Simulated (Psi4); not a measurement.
## Single-point calculation, with input and output: TiOF₂ (charge +1)

TiOF₂, charge +1, multiplicity 2, computed with M06-2X/3-21G, UKS (Psi4 1.11).

The geometry was optimised with M06-2X/3-21G.

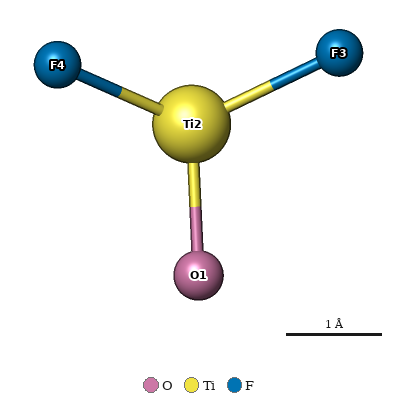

**Figure 1.** The structure as given in the input (ball-and-stick view, seen at a tilt; atoms are numbered from 1 in the order of the input). Sticks mark near contacts. Bond lengths as drawn: F–Ti 1.75 Å and O–Ti 1.59 Å.

**Input (run.py)**
```python
import psi4

psi4.set_memory('1600 MB')
psi4.set_num_threads(1)
psi4.set_output_file('psi4.out', False)

m = psi4.geometry("""
1 2
O      0.18476041     0.93357762     2.79494273
Ti    -0.50995582    -0.28316790     0.12750738
F      1.58322955    -2.69311862    -0.75197683
F     -1.36344685     1.99188850    -2.12159363
units bohr
symmetry c1
""")

psi4.set_options({
    'basis': '3-21G',
    'reference': 'uks',
})

result = psi4.energy('m06-2x')
print(f'total energy {result:.8f} hartree = {result * 27.211386:.5f} eV')
```

Hardware: 1 thread of AMD EPYC (Zen 5), 128 GiB of memory available, shared host.

Launched with:
```bash
python run.py
```

**Log**
```
Psi4 1.11 release

   => Loading Basis Set <=

    Name: 3-21G
    Role: ORBITAL
    Keyword: BASIS

         ---------------------------------------------------------
                                   SCF
                              UKS Reference
                        1 Threads,   1525 MiB Core
         ---------------------------------------------------------

  ==> Geometry <==

    Molecular point group: c1
    Full point group: C1

    Geometry (in Bohr), charge = 1, multiplicity = 2:

       Center              X                  Y                   Z               Mass
    ------------   -----------------  -----------------  -----------------  -----------------
         O            0.354670573001     1.050971340004     2.831971136962    15.994914619570
         TI          -0.340045656999    -0.165774179996     0.164535786962    47.947941980000
         F            1.753139713001    -2.575724899996    -0.714948423038    18.998403162730
         F           -1.193536686999     2.109282220004    -2.084565223038    18.998403162730

  Running in c1 symmetry.

  Rotational constants: A =      0.25551  B =      0.18628  C =      0.11358 [cm^-1]
  Rotational constants: A =   7659.91401  B =   5584.51480  C =   3404.91112 [MHz]
  Nuclear repulsion =  219.586362861865581

  Charge       = 1
  Multiplicity = 2
  Electrons    = 47
  Nalpha       = 24
  Nbeta        = 23

  ==> Algorithm <==

  SCF Algorithm Type is DF.
  DIIS enabled.
  MOM disabled.
  Fractional occupation disabled.
  Guess Type is SAD.
  Energy threshold   = 1.00e-06
  Density threshold  = 1.00e-06
  Integral threshold = 1.00e-12

  ==> Primary Basis <==

  Basis Set: 3-21G
    Blend: 3-21G
    Number of shells: 26
    Number of basis functions: 56
    Number of Cartesian functions: 56
    Spherical Harmonics?: false
    Max angular momentum: 2

  ==> DFT Potential <==

   => LibXC <=

    Version 7.1.2

   => Composite Functional: M06-2X <=

    Deriv               =              1
    GGA                 =           TRUE
    Meta                =           TRUE

    Exchange Hybrid     =           TRUE
    MP2 Hybrid          =          FALSE

   => Exchange Functionals <=

    1.0000   XC_HYB_MGGA_X_M06_2X

   => Exact (HF) Exchange <=

    0.5400               HF

   => Correlation Functionals <=

    1.0000   XC_MGGA_C_M06_2X

   => LibXC Density Thresholds  <==

    XC_MGGA_C_M06_2X:  1.00E-12
    XC_HYB_MGGA_X_M06_2X:  1.00E-15

   => Molecular Quadrature <=

    Radial Scheme          =       TREUTLER
    Pruning Scheme         =           NONE
    Nuclear Scheme         =       TREUTLER

    Blocking Scheme        =         OCTREE
    BS radius alpha        =              1
    Pruning alpha          =              1
    Radial Points          =             75
    Spherical Points       =            302
    Total Points           =          88315
    Total Blocks           =            728
    Max Points             =            256
    Max Functions          =             54
    Weights Tolerance      =       1.00E-15

   => Loading Basis Set <=

    Name: (3-21G AUX)
    Role: JKFIT
    Keyword: DF_BASIS_SCF

  ==> Integral Setup <==

  DFHelper Memory: AOs need 0.020 GiB; user supplied 0.860 GiB.
  SCF_SUBTYPE=INCORE selected. In-core MEM_DF algorithm will be used.
  Using in-core AOs.

  ==> MemDFJK: Density-Fitted J/K Matrices <==

    J tasked:                   Yes
    K tasked:                   Yes
    wK tasked:                   No
    Memory [MiB]:               881
    Algorithm:                 Core
    Schwarz Cutoff:           1E-12
    Mask sparsity (%):       3.6990
    Fitting Condition:        1E-10

   => Auxiliary Basis Set <=

  Basis Set: (3-21G AUX)
    Blend: DEF2-UNIVERSAL-JKFIT
    Number of shells: 133
    Number of basis functions: 656
    Number of Cartesian functions: 656
    Spherical Harmonics?: false
    Max angular momentum: 6

  Cached 100.0% of DFT collocation blocks in 0.257 [GiB].

  Minimum eigenvalue in the overlap matrix is 3.4778481732E-03.
  Reciprocal condition number of the overlap matrix is 8.1234056235E-04.
    Using symmetric orthogonalization.

  ==> Pre-Iterations <==

  SCF Guess: Superposition of Atomic Densities via on-the-fly atomic UHF (no occupation information).

   -------------------------
    Irrep   Nso     Nmo
   -------------------------
     A         56      56
   -------------------------
    Total      56      56
   -------------------------

  ==> Iterations <==

                           Total Energy        Delta E     RMS |[F,P]|

   @DF-UKS iter SAD: -1117.05797281023183   -1.11706e+03   0.00000e+00
   @DF-UKS iter   1: -1117.94291421984417   -8.84941e-01   1.53678e-02 DIIS/ADIIS
   @DF-UKS iter   2: -1109.34243541080878    8.60048e+00   9.53925e-02 DIIS/ADIIS
   @DF-UKS iter   3: -1117.57482801106676   -8.23239e+00   2.71763e-02 DIIS/ADIIS
   @DF-UKS iter   4: -1118.31113750272289   -7.36309e-01   5.26283e-03 DIIS/ADIIS
   @DF-UKS iter   5: -1118.33307251659380   -2.19350e-02   2.66616e-03 DIIS/ADIIS
   @DF-UKS iter   6: -1118.34238703361166   -9.31452e-03   2.17455e-04 DIIS/ADIIS
   @DF-UKS iter   7: -1118.34264475849568   -2.57725e-04   1.32861e-04 DIIS/ADIIS
   @DF-UKS iter   8: -1118.34281684316716   -1.72085e-04   6.30389e-05 DIIS
   @DF-UKS iter   9: -1118.34291010574339   -9.32626e-05   4.97970e-05 DIIS
   @DF-UKS iter  10: -1118.34299971990936   -8.96142e-05   4.55297e-05 DIIS
   @DF-UKS iter  11: -1118.34313564100717   -1.35921e-04   4.14143e-05 DIIS
   @DF-UKS iter  12: -1118.34347815535784   -3.42514e-04   3.73875e-05 DIIS
   @DF-UKS iter  13: -1118.34358949641000   -1.11341e-04   3.55294e-05 DIIS
   @DF-UKS iter  14: -1118.34360635747680   -1.68611e-05   2.37042e-05 DIIS
   @DF-UKS iter  15: -1118.34369256321088   -8.62057e-05   2.99807e-05 DIIS
   @DF-UKS iter  16: -1118.34369443574542   -1.87253e-06   7.23511e-06 DIIS
   @DF-UKS iter  17: -1118.34370061634013   -6.18059e-06   1.84900e-05 DIIS
   @DF-UKS iter  18: -1118.34370174682886   -1.13049e-06   4.60372e-06 DIIS
   @DF-UKS iter  19: -1118.34370188027060   -1.33442e-07   3.16737e-06 DIIS
   @DF-UKS iter  20: -1118.34370190955133   -2.92807e-08   4.80860e-07 DIIS
  Energy and wave function converged.

  ==> Post-Iterations <==

   Electrons on quadrature grid:
      Nalpha   =   24.0000351482 ; deviation = 3.515e-05
      Nbeta    =   23.0000349014 ; deviation = 3.490e-05
      Ntotal   =   47.0000700496 ; deviation = 7.005e-05

   @Spin Contamination Metric:   1.126056407E-02
   @S^2 Expected:                7.500000000E-01
   @S^2 Observed:                7.612605641E-01
   @S   Expected:                5.000000000E-01
   @S   Observed:                5.000000000E-01

    Orbital Energies [Eh]
    ---------------------

    Alpha Occupied:

       1A   -179.772420     2A    -25.404546     3A    -25.404541
       4A    -20.821726     5A    -19.969349     6A    -17.487499
       7A    -17.487070     8A    -17.486333     9A     -3.016606
      10A     -2.095292    11A     -2.063513    12A     -2.053955
      13A     -1.548178    14A     -1.533752    15A     -1.414141
      16A     -0.861746    17A     -0.824899    18A     -0.804239
      19A     -0.786667    20A     -0.770098    21A     -0.750149
      22A     -0.746020    23A     -0.739262    24A     -0.735319

    Alpha Virtual:

      25A     -0.358960    26A     -0.329528    27A     -0.325481
      28A     -0.260268    29A     -0.249699    30A     -0.204062
      31A     -0.142597    32A     -0.124768    33A     -0.118800
      34A     -0.075935    35A     -0.009037    36A      0.026498
      37A      0.030153    38A      0.515936    39A      1.048507
      40A      1.088947    41A      1.106353    42A      1.202761
      43A      1.229074    44A      1.320319    45A      1.356496
      46A      1.485267    47A      1.725292    48A      1.761657
      49A      1.764948    50A      1.782620    51A      1.829800
      52A      1.869178    53A      2.355326    54A      3.147067
      55A      3.182935    56A     14.549813

    Beta Occupied:

       1A   -179.771751     2A    -25.403280     3A    -25.403275
       4A    -20.821217     5A    -19.954473     6A    -17.487143
       7A    -17.486184     8A    -17.485750     9A     -3.014414
      10A     -2.086630    11A     -2.062859    12A     -2.053184
      13A     -1.543102    14A     -1.529247    15A     -1.334542
      16A     -0.808008    17A     -0.794109    18A     -0.769366
      19A     -0.764561    20A     -0.749974    21A     -0.734950
      22A     -0.729510    23A     -0.709882

    Beta Virtual:

      24A     -0.484509    25A     -0.350091    26A     -0.329271
      27A     -0.320388    28A     -0.256321    29A     -0.225585
      30A     -0.185258    31A     -0.137853    32A     -0.122531
      33A     -0.116942    34A     -0.071110    35A     -0.006663
      36A      0.030294    37A      0.039509    38A      0.523091
      39A      1.090309    40A      1.103215    41A      1.110973
      42A      1.211938    43A      1.238466    44A      1.336206
      45A      1.361952    46A      1.527818    47A      1.727526
      48A      1.762252    49A      1.770978    50A      1.788724
      51A      1.835390    52A      1.872682    53A      2.415567
      54A      3.150288    55A      3.186550    56A     14.550973

    Final Occupation by Irrep:
              A
    DOCC [    23 ]
    SOCC [     1 ]
    NA   [    24 ]
    NB   [    23 ]

  @DF-UKS Final Energy: -1118.34370190955133

   => Energetics <=

    Nuclear Repulsion Energy =            219.5863628618655810
    One-Electron Energy =               -1960.7331557859577060
    Two-Electron Energy =                 656.4621681127031252
    DFT Exchange-Correlation Energy =     -33.6590770981624061
    Empirical Dispersion Energy =           0.0000000000000000
    VV10 Nonlocal Energy =                  0.0000000000000000
    Total Energy =                      -1118.3437019095513278

  UHF NO Occupations:
  HONO-2 :   22  A 1.9983333
  HONO-1 :   23  A 1.9972785
  HONO-0 :   24  A 1.0000000
  LUNO+0 :   25  A 0.0027215
  LUNO+1 :   26  A 0.0016667
  LUNO+2 :   27  A 0.0011453
  LUNO+3 :   28  A 0.0000421

Computation Completed

Properties will be evaluated at   0.000000,   0.000000,   0.000000 [a0]

Properties computed using the SCF density matrix

 Multipole Moments:

 ------------------------------------------------------------------------------------
     Multipole            Electronic (a.u.)      Nuclear  (a.u.)        Total (a.u.)
 ------------------------------------------------------------------------------------

 L = 1.  Multiply by 2.5417464519 to convert [e a0] to [Debye]
 Dipole X            :         -1.3003384            0.3927874           -0.9075510
 Dipole Y            :         -0.9090245            0.5627546           -0.3462699
 Dipole Z            :         -0.3118648            1.0799336            0.7680688
 Magnitude           :                                                    1.2383381

 ------------------------------------------------------------------------------------

	total time  =          7 seconds =       0.12 minutes
```

**Standard output**
```
total energy -1118.34370191 hartree = -30431.68215 eV
```

**Key numbers**

| quantity | value |
| --- | --- |
| outcome | converged |
| total energy | −1118.343702 hartree |
| basis functions | 56 |
| ⟨S²⟩ | 0.761 |
| wall time | 8.1 s |
| peak memory | 0.5 GiB |
